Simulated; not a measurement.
# Single-point calculation, with input and output: CmAgS₂

System: CmAgS₂ (8 atoms in the cell).
Method: DFT PBE, scalar-relativistic, plane waves, PAW, spin-polarised.

The structure was built on a prototype by a generator; it need not be a known phase. It belongs to a series of runs on one base structure; here: antiferromagnetic, doubled cell, propagation vector (0, 1/2, 1/2). Figures and captions count atoms from 1; the log counts them from 0 in places.

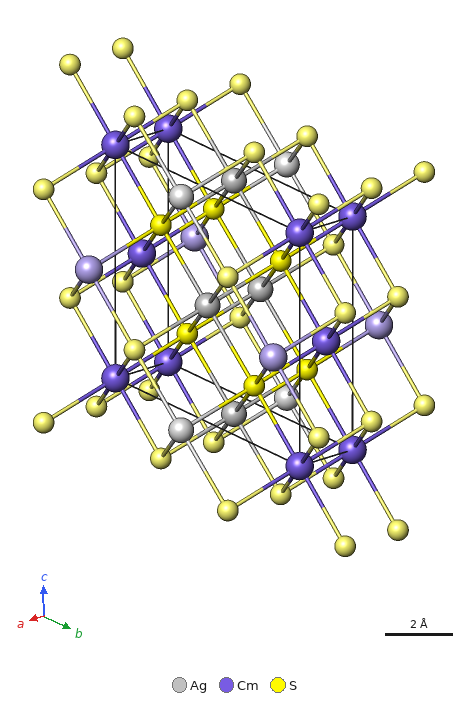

Figure 1. The input geometry (ball-and-stick view of the reduced cell, seen slightly off an axis; neighbours outside the cell are drawn fainter).

Key numbers:

- outcome: converged
- space group (tolerance 0.01 Å): R-3m (166)
- electrons treated: 98
- free energy: −51187.5746 eV
- Fermi energy: 11.414 eV
- gap on the k-point mesh: 1.41 eV
- net moment of the cell: 0.00 μB
- integrated absolute moment: 13.82 μB
- pressure: −0.27 GPa
- largest force (length of the vector): 0.041 eV/Å
- hardware: 2 threads of Arm Neoverse V2, 24 GiB of memory available, shared host
- wall time: 30 s (CPU time 59 s)
- peak memory: 0.93 GiB

Notes:

The electronic state found may not be the lowest one. Semilocal DFT without U tends to delocalise the f electrons of such compounds and to underestimate the gap. Spin–orbit coupling is left out, which matters for Cm.

Input:
```yaml
crystal:
  lattice:
    - [2.056636798, 1.187399809, 6.0547685026]
    - [-2.056636798, -1.187399809, 12.1095370053]
    - [0.0, -4.7495992358, 12.1095370053]
  atoms:
    - { symbol: Ag, position: [0.5, 0.5, 0.0] }
    - { symbol: Cm, position: [1.0, 1.0, 0.0], spin: 7.0 }
    - { symbol: S, position: [0.2511386563, 0.2511386563, 0.0] }
    - { symbol: S, position: [0.7488613437, 0.7488613437, 0.0] }
    - { symbol: Ag, position: [0.5, 0.5, 0.5] }
    - { symbol: Cm, position: [1.0, 1.0, 0.5], spin: -7.0 }
    - { symbol: S, position: [0.2511386563, 0.2511386563, 0.5] }
    - { symbol: S, position: [0.7488613437, 0.7488613437, 0.5] }
basis:
  ecutwfc: 420
  ecutrho_ratio: 4
kpoints:
  mp_grid: { grid: [6, 6, 3] }
hamiltonian:
  xc: pbe
scf:
  occupations: { method: gaussian, width: 0.05 }
output:
  forces: true
  stress: true
  eigenvalues: true
  populations: true
magnetization:
  spin_polarized: true
```

Run as:
```bash
dft run input.yaml --threads 2 --pin off --max-ram 3072MiB --backend cpu --events-out ev --progress --plain --runs-dir out
```

The program's output:
```
basis.fft_grid_basis auto: the FFT boxes are laid along the combinations [[1, 0, 0], [0, 1, -1], [-2, 1, 0]] of the cell's own vectors, 6.504, 4.113 and 7.124 Å long. The dense box has 45×30×48 points. Along the cell's own vectors, as sized, it would have 45×90×90, 5.62 times as many. basis.fft_grid_basis: typed keeps the cell's own vectors: state it where this run's energies or levels are differenced outside the engine with another run's, or held beside a run that keeps those vectors.
Cm: projections on atomic orbitals take those of the free atom [Xe 4f14 5d10] 5f7 6s2 6p6 6d1 7s2, of charge +0.00 (hamiltonian.pseudopotentials.projection_atoms); the dataset's partial waves leave at most 1.5e-4 of an orbital's norm unspanned inside its sphere
Engine: dft, aarch64-unknown-linux-gnu
Pseudopotentials: kind: paw
Pseudopotential: Ag, paw, valence charge 19, recommended cutoff 420 eV (normal), Ag.paw
Pseudopotential: Cm, paw, valence charge 18, recommended cutoff 420 eV (normal), Cm.paw
Pseudopotential: S, paw, valence charge 6, recommended cutoff 420 eV (normal), S.paw
Functional definition: PBE
  parameter kappa = 0.804
  parameter beta = 0.06672455060314922
  exchange = pbe_x(kappa = kappa, mu = beta*pi^2/3)
  correlation = pbe_c(beta = beta)
Crystal: 8 atoms, lattice volume = 177.433 Å³
Basis set: ecut = 420 eV, 3449 PW (Γ), FFT grids on a1, a2−a3, −2a1+a2, exchange–correlation on 90×60×96 points (8 copies of the dense FFT grid, shifted against one another)
Bands: 68, of which v1, the nominal top of the filled ones, is band 49 counted from 1 (48 counted from 0)
Symmetry: 4 space group operations
Space group: P2/m (ITA 10), of the structure as read, at distance tolerance 5.6e-5 Å
Magnetic group: BNS 10.49 (UNI 56), of the structure as read, at distance tolerance 5.6e-5 Å
k-points: 40 of 108
Non-local potential: Ag, projectors of the file, l = 0: 3, l = 1: 2, l = 2: 2, l = 3: 1
Non-local potential: Cm, projectors of the file, l = 0: 3, l = 1: 2, l = 2: 2, l = 3: 3
Non-local potential: S, projectors of the file, l = 0: 2, l = 1: 2, l = 2: 2
PAW form: soft (Blöchl's): semilocal exchange-correlation on the pseudo side does not see the compensation charge
PAW one-centre angular grid: Ag, 590 points (default); XC on 64 Gauss nodes
PAW one-centre angular grid: Cm, 590 points (default); XC on 64 Gauss nodes
PAW one-centre angular grid: S, 110 points (default); XC on 64 Gauss nodes
Initial density: superposition of atomic densities (chi_scale 0.1, normalization cell, long waves kept (reshape's long-wave potential 0.12 eV rms))
Starting moments: Σ|m| = 14 μB on 2 of 8 sites
Starting magnetic order: antiferromagnet; a translation exchanges its spin sublattices: spin-degenerate at every k-point
Initial wavefunctions: pseudopotential atomic-orbital guess
Functional: x = pbe(κ = 0.804, μ = 0.2195149727645171), c = pbe(β = 0.06672455060314922)
SCF iter   1: F=—  HF=-51195.572229 eV  |F-HF|=—  |Δ(HF+E_count)|=         —  Δρ=6.51e-2 (↑6.51e-2 ↓6.51e-2)  dr2=8.65e1  dr2_m=3.12e-2  M=0.000 μB ∫|m|=13.979 μB  β_m=0.30  ethr=3.10e-3  ⟨swp⟩=5.8  Hψ=9137  notcnv=0  defer=58
Mixer restart at iter 1: flushing history
preconditioner: auto → Kerker (q_TF=auto, 2.471 Å⁻¹)  [metal: Δε(μ)=0.025 eV  Ē_g=7.499 eV  σ=0.050 eV  W_gap=0.27  n_scr=50 (ndim 8)  ℏωp=23.7 eV  f_vac=0.000  D(μ)=5.59/eV (n_scr^D=40)]
spin=Collinear: Kerker preconditioning applied to the charge; magnetization (m = ρ↑ − ρ↓) channel mixes plain (no charge-response kernel on spin).
SCF iter   2: F=—  HF=-51190.411642 eV  |F-HF|=—  |Δ(HF+E_count)|=    5.16e0  Δρ=2.20e-2 (↑2.20e-2 ↓2.20e-2)  dr2=1.47e1  dr2_m=1.37e-2  M=0.000 μB ∫|m|=13.619 μB  β_m=0.34  ethr=3.10e-3  ⟨swp⟩=2.8  Hψ=5378  notcnv=0  defer=474
preconditioner: auto → Resta (q_TF=auto, 2.471 Å⁻¹)  ε∞=8.0  [insulator: Δε(μ)=0.600 eV  Ē_g=9.301 eV  σ=0.050 eV  W_gap=1.00  n_scr=50 (ndim 8)  ℏωp=24.6 eV  f_vac=0.000  D(μ)=0.00/eV (n_scr^D=0)  ε∞_Penn≈8.0]
spin=Collinear: Resta preconditioning applied to the charge; magnetization (m = ρ↑ − ρ↓) channel mixes plain (no charge-response kernel on spin).
SCF iter   3: F=—  HF=-51188.779270 eV  |F-HF|=—  |Δ(HF+E_count)|=    1.63e0  Δρ=1.26e-2 (↑1.26e-2 ↓1.26e-2)  dr2=5.55e0  dr2_m=9.17e-3  M=0.000 μB ∫|m|=13.595 μB  β_m=0.50  ethr=3.10e-3  ⟨swp⟩=2.8  Hψ=4806  notcnv=0  defer=471
SCF iter   4: F=—  HF=-51187.424323 eV  |F-HF|=—  |Δ(HF+E_count)|=    1.35e0  Δρ=4.19e-3 (↑4.19e-3 ↓4.19e-3)  dr2=2.53e-1  dr2_m=5.94e-4  M=0.000 μB ∫|m|=13.642 μB  β_m=0.62  ethr=3.10e-3  ⟨swp⟩=2.7  Hψ=4369  notcnv=0  defer=438
SCF iter   5: F=—  HF=-51187.487763 eV  |F-HF|=—  |Δ(HF+E_count)|=   6.34e-2  Δρ=3.22e-3 (↑3.22e-3 ↓3.22e-3)  dr2=5.88e-2  dr2_m=4.24e-3  M=0.000 μB ∫|m|=13.732 μB  β_m=0.81  ethr=2.58e-4  ⟨swp⟩=2.5  Hψ=3971  notcnv=0  defer=439
SCF iter   6: F=—  HF=-51187.575850 eV  |F-HF|=—  |Δ(HF+E_count)|=   8.81e-2  Δρ=1.26e-3 (↑1.26e-3 ↓1.26e-3)  dr2=5.61e-3  dr2_m=1.72e-3  M=0.000 μB ∫|m|=13.825 μB  β_m=0.91  ethr=6.00e-5  ⟨swp⟩=2.2  Hψ=4963  notcnv=0  defer=439
SCF iter   7: F=—  HF=-51187.574685 eV  |F-HF|=—  |Δ(HF+E_count)|=   1.17e-3  Δρ=2.73e-4 (↑2.73e-4 ↓2.73e-4)  dr2=6.29e-4  dr2_m=1.44e-6  M=0.000 μB ∫|m|=13.819 μB  β_m=0.94  ethr=5.72e-6  ⟨swp⟩=2.0  Hψ=4040  notcnv=0  defer=438
SCF iter   8: F=—  HF=-51187.574651 eV  |F-HF|=—  |Δ(HF+E_count)|=   3.37e-5  Δρ=1.25e-4 (↑1.25e-4 ↓1.25e-4)  dr2=2.14e-4  dr2_m=2.82e-6  M=0.000 μB ∫|m|=13.820 μB  β_m=0.95  ethr=6.42e-7  ⟨swp⟩=2.0  Hψ=3951  notcnv=0  defer=438
SCF iter   9: F=—  HF=-51187.574630 eV  |F-HF|=—  |Δ(HF+E_count)|=   2.05e-5  Δρ=4.92e-5 (↑4.92e-5 ↓4.92e-5)  dr2=3.97e-5  dr2_m=1.09e-7  M=0.000 μB ∫|m|=13.820 μB  β_m=0.98  ethr=2.18e-7  ⟨swp⟩=2.7  Hψ=4201  notcnv=0  defer=438
SCF iter  10: F=—  HF=-51187.574614 eV  |F-HF|=—  |Δ(HF+E_count)|=   1.63e-5  Δρ=7.38e-6 (↑7.38e-6 ↓7.38e-6)  dr2=4.43e-7  dr2_m=7.31e-9  M=0.000 μB ∫|m|=13.820 μB  β_m=0.99  ethr=4.05e-8  ⟨swp⟩=2.1  Hψ=3877  notcnv=0  defer=438
SCF iter  11: F=—  HF=-51187.574614 eV  |F-HF|=—  |Δ(HF+E_count)|=   2.12e-7  Δρ=2.28e-6 (↑2.28e-6 ↓2.28e-6)  dr2=2.75e-8  dr2_m=2.20e-10  M=0.000 μB ∫|m|=13.820 μB  β_m=0.99  ethr=4.53e-10  ⟨swp⟩=2.0  Hψ=4319  notcnv=0  defer=438
SCF iter  12: F=-51187.574614 eV  HF=-51187.574614 eV  |F-HF|=1.19e-8  |Δ(HF+E_count)|=   6.46e-9  Δρ=1.37e-6 (↑1.37e-6 ↓1.37e-6)  dr2=1.57e-8  dr2_m=7.09e-10  M=0.000 μB ∫|m|=13.820 μB  ethr=2.80e-11  ⟨swp⟩=9.8  Hψ=12812  notcnv=0
SCF 1 converged in 12 iterations: F = -51187.574614 eV  dr2 = 1.57e-8
  greatest PAW one-centre occupation: 1.000 electrons in one spin orbital (limit 2), on the Ag atom at site 4 (counted from 0), in its partial waves of l = 0
```

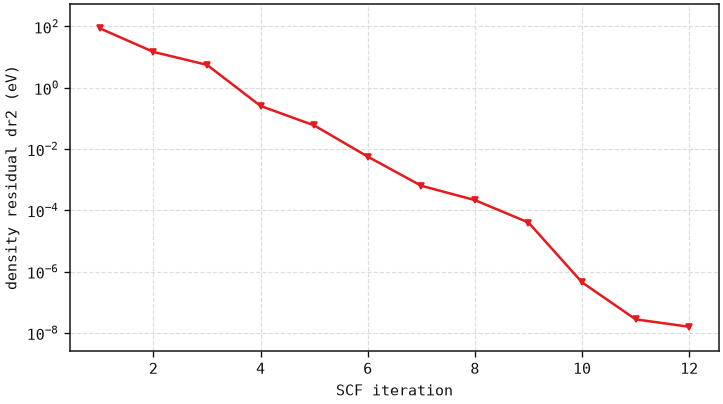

Figure 2. Convergence of the self-consistent field: density residual dr2 against the SCF iteration. The residual falls at every step.

```
SCF converged after 12 iterations
Magnetization: 0.0000 μB (49.0000 up, 49.0000 down)
Absolute magnetization: 13.8202 μB (∫|ρ↑−ρ↓|, with the PAW one-centre terms)
Spin contamination: 6.9718 ħ² per cell (⟨S²⟩ above its minimum at these occupations)
Per-site moments (μB) at R_I (Å): [(0.003615077073833825, 1.166287121770736), (6.554819496185156, 1.1571157907124219), (-0.005531126167243677, 1.1571157907124225), (-0.005531126167243355, 1.157115790712422), (-0.0036150770738334146, 1.1662871217707356), (-6.554819496185155, 1.157115790712422), (0.005531126167243813, 1.1571157907124225), (0.005531126167243364, 1.1571157907124219)]
Free energy (F): -51187.574614 eV
Harris-Foulkes:  -51187.574614 eV  (|F-HF|=1.19e-8)
Internal energy: -51187.574614 eV  (E = F + TS)
E sigma→0 (E₀):  -51187.574614 eV
Fermi energy:    11.414218 eV
--- Per-component energies (eV) ---
  E_band       = -640.938637
  E_kinetic    = 2195.877365
  E_local      = -10260.700680  (includes V_loc(G=0)·N_el)
  E_nonlocal   = 1850.482298
  E_hartree    = 4293.891316
  E_xc         = -1108.123558
  E_vxc        = -1201.063133  (∫ρ·V_xc dr)
  E_paw        = -38026.979823  (= ΣΔE_a)
  E_vpaw       = -1813.314859  (= ΣTr[D̂ρ^β])
  E_aug_tail   = 0.000647  (compensation charges beyond the density's cutoff)
  E_ewald      = -10132.022179
  E_smearing   = -0.000000  (= −TS)
  E_closure    = -0.000000  (closes the sum)
  Σ components = -51187.574614   (vs F -51187.574614, Δ=0.00e0)
--- Forces (eV/Å), atoms counted from 1 ---
  atom   1  Ag     0.00000000     0.00000000     0.00000000
  atom   2  Cm     0.00000000     0.00000000    -0.00000000
  atom   3  S      0.01816627     0.01048830     0.03565131
  atom   4  S     -0.01816627    -0.01048830    -0.03565131
  atom   5  Ag     0.00000000     0.00000000     0.00000000
  atom   6  Cm     0.00000000    -0.00000000    -0.00000000
  atom   7  S      0.01816627     0.01048830     0.03565131
  atom   8  S     -0.01816627    -0.01048830    -0.03565131
  max |Σ_I F_I| component: 0.00e0 eV/Å
--- Stress (GPa, compression-positive) ---
       -0.311265      -0.066401      -0.127553
       -0.066401      -0.234592      -0.073643
       -0.127553      -0.073643      -0.271839
  P = ⅓ Tr σ = -0.2726 GPa (-2.726 kbar)
--- Band table (eV; the first three rows and the last of 80) ---
  k-point 0 ↑: bands = ["-79.7825", "-79.7825", "-43.3131", "-43.3124", "-43.2933", "-43.2922", "-43.2920", "-43.2908", "-40.3491", "-36.6399", "-10.4672", "-10.4203", "-10.2873", "-7.8881", "-7.8172", "-7.6338", "-2.0129", "-1.2928", "-0.7594", "-0.6392", "5.5654", "5.7694", "6.6185", "6.6199", "6.7446", "7.0994", "7.5242", "7.5275", "7.6695", "7.6700", "7.9093", "7.9259", "7.9971", "8.0288", "8.0925", "8.1572", "8.3566", "8.4032", "8.5305", "8.5405", "9.0279", "9.0775", "9.0857", "9.2512", "9.4963", "9.8308", "9.9065", "9.9815", "10.2159", "12.2675", "12.3512", "12.4142", "12.5080", "12.5424", "12.6748", "12.7984", "12.8125", "12.8660", "13.3540", "13.8804", "13.9983", "14.8696", "14.8699", "15.3663", "16.3389", "16.3503", "16.9482", "16.9575"]
  k-point 1 ↑: bands = ["-79.7825", "-79.7825", "-43.3131", "-43.3123", "-43.2930", "-43.2925", "-43.2924", "-43.2914", "-40.3472", "-36.6372", "-10.4655", "-10.4236", "-10.3960", "-7.9149", "-7.8264", "-7.7915", "-1.3819", "-0.9835", "-0.9775", "-0.9390", "6.3521", "6.4968", "6.6063", "6.7208", "7.0013", "7.0406", "7.0808", "7.2531", "7.2731", "7.3250", "7.6540", "7.8666", "7.9033", "7.9203", "8.1598", "8.2310", "8.3105", "8.4064", "8.5011", "8.5074", "8.5918", "8.6327", "8.7354", "8.8127", "9.3826", "9.4276", "9.6826", "10.2034", "10.3699", "12.2401", "12.2457", "12.3792", "12.3970", "12.4220", "12.4584", "12.5611", "13.7495", "14.1174", "14.1175", "14.2279", "14.4109", "15.0289", "15.2277", "15.8958", "16.4074", "16.4187", "17.1678", "17.4729"]
  k-point 2 ↑: bands = ["-79.7825", "-79.7825", "-43.3131", "-43.3124", "-43.2931", "-43.2924", "-43.2921", "-43.2910", "-40.3485", "-36.6390", "-10.4514", "-10.4122", "-10.3483", "-7.8650", "-7.8174", "-7.7305", "-1.7564", "-1.1492", "-0.9045", "-0.7730", "5.9395", "6.0829", "6.7124", "6.8219", "6.9174", "7.1276", "7.1644", "7.3429", "7.3490", "7.5842", "7.7983", "7.8265", "8.0199", "8.0280", "8.1503", "8.1931", "8.2251", "8.3655", "8.5164", "8.5464", "8.6003", "8.7706", "8.8303", "9.0650", "9.3480", "9.8686", "9.8975", "10.0686", "10.4872", "12.2896", "12.3551", "12.3766", "12.4306", "12.4679", "12.5898", "12.7028", "13.3228", "13.4778", "13.8974", "14.1390", "14.4489", "14.8500", "14.9187", "15.7336", "16.0661", "16.2789", "16.5515", "16.6380"]
  k-point 39 ↓: bands = ["-79.7825", "-79.7825", "-43.3131", "-43.3124", "-43.2929", "-43.2927", "-43.2921", "-43.2910", "-40.3485", "-36.6390", "-10.4510", "-10.4093", "-10.3491", "-7.8704", "-7.8312", "-7.7279", "-1.2627", "-1.2581", "-1.0807", "-0.9987", "6.3357", "6.3818", "6.5527", "6.5857", "6.9103", "6.9287", "7.2104", "7.2849", "7.3196", "7.3553", "7.7831", "7.7897", "7.9800", "8.0576", "8.2252", "8.2478", "8.3595", "8.4019", "8.5536", "8.6165", "8.7022", "8.7561", "8.8474", "9.0084", "9.2173", "9.6590", "9.6592", "10.0757", "10.5764", "12.2504", "12.3077", "12.3351", "12.4127", "12.4346", "12.5126", "12.7630", "13.5844", "13.8124", "13.9135", "14.0603", "14.2058", "14.6477", "15.5415", "15.6948", "15.9584", "16.1341", "16.7476", "16.7619"]
--- Löwdin populations: 8 sites ---
  site symbol       q [e]    m [muB]
     0     Ag     18.3786     0.0067
     1     Cm     17.6665     6.8491
     2      S      6.4036    -0.0069
     3      S      6.4036    -0.0069
     4     Ag     18.3786    -0.0067
     5     Cm     17.6665    -6.8491
     6      S      6.4036     0.0069
     7      S      6.4036     0.0069
  spilling = 0.003014 (of n_electrons = 98.000000)
```

File populations.tsv:
```
# site	symbol	l	j	q_up	q_dn
# orbitals = lowdin
# n_electrons = 98.000000
# spilling = 0.003014
# projection_atom_Cm: [Xe 4f14 5d10] 5f7 6s2 6p6 6d1 7s2
0	Ag	0_4S	-	0.996853	0.996881
0	Ag	0_5S	-	0.251672	0.245605
0	Ag	1_4P	-	2.998607	2.998642
0	Ag	2_4D	-	4.945516	4.944786
1	Cm	0_6S	-	0.988102	0.990446
1	Cm	0_7S	-	0.255105	0.230163
1	Cm	1_6P	-	2.993325	2.988459
1	Cm	2_6D	-	1.051494	0.926108
1	Cm	3_5F	-	6.969751	0.273520
2	S	0_3S	-	0.848086	0.849369
2	S	1_3P	-	2.350286	2.355895
3	S	0_3S	-	0.848086	0.849369
3	S	1_3P	-	2.350286	2.355895
4	Ag	0_4S	-	0.996881	0.996853
4	Ag	0_5S	-	0.245605	0.251672
4	Ag	1_4P	-	2.998642	2.998607
4	Ag	2_4D	-	4.944786	4.945516
5	Cm	0_6S	-	0.990446	0.988102
5	Cm	0_7S	-	0.230163	0.255105
5	Cm	1_6P	-	2.988459	2.993325
5	Cm	2_6D	-	0.926108	1.051494
5	Cm	3_5F	-	0.273520	6.969751
6	S	0_3S	-	0.849369	0.848086
6	S	1_3P	-	2.355895	2.350286
7	S	0_3S	-	0.849369	0.848086
7	S	1_3P	-	2.355895	2.350286
```

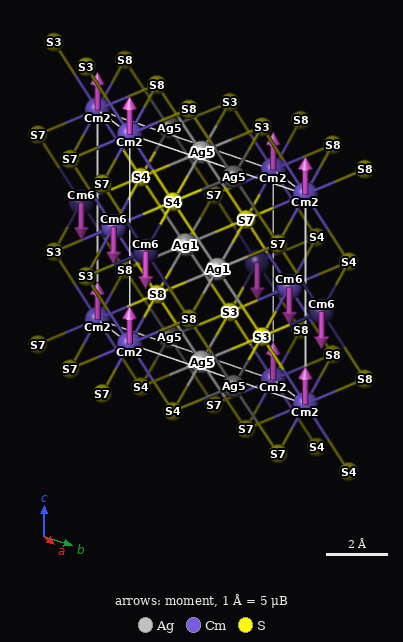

Figure 3. Magnetic moments of the sites as pink arrows (ball-and-stick view of the reduced cell, seen slightly off an axis; neighbours outside the cell are drawn fainter; atoms are numbered from 1 in the order of the input); small moments hardly show. The run is collinear, so the axis drawn is arbitrary. Site moments: Cm2 (6.55 μB); Cm6 (−6.55 μB). They are counted near the atoms and needn't add up to the moment of the cell.

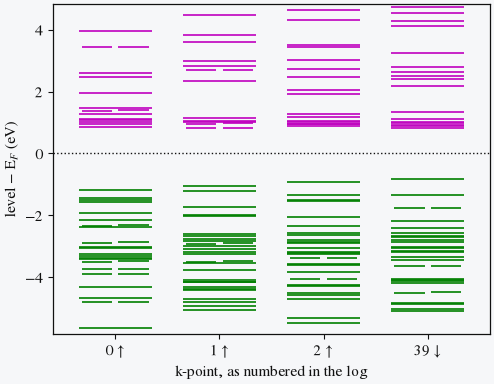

Figure 4. Kohn–Sham levels near the Fermi level (dotted) at the few k-points that the log prints; levels within 0.02 eV of each other stand side by side. Among these points the highest filled and lowest empty levels are 1.66 eV apart; the gap on the full mesh, 1.41 eV, has an edge at a point that isn't printed.
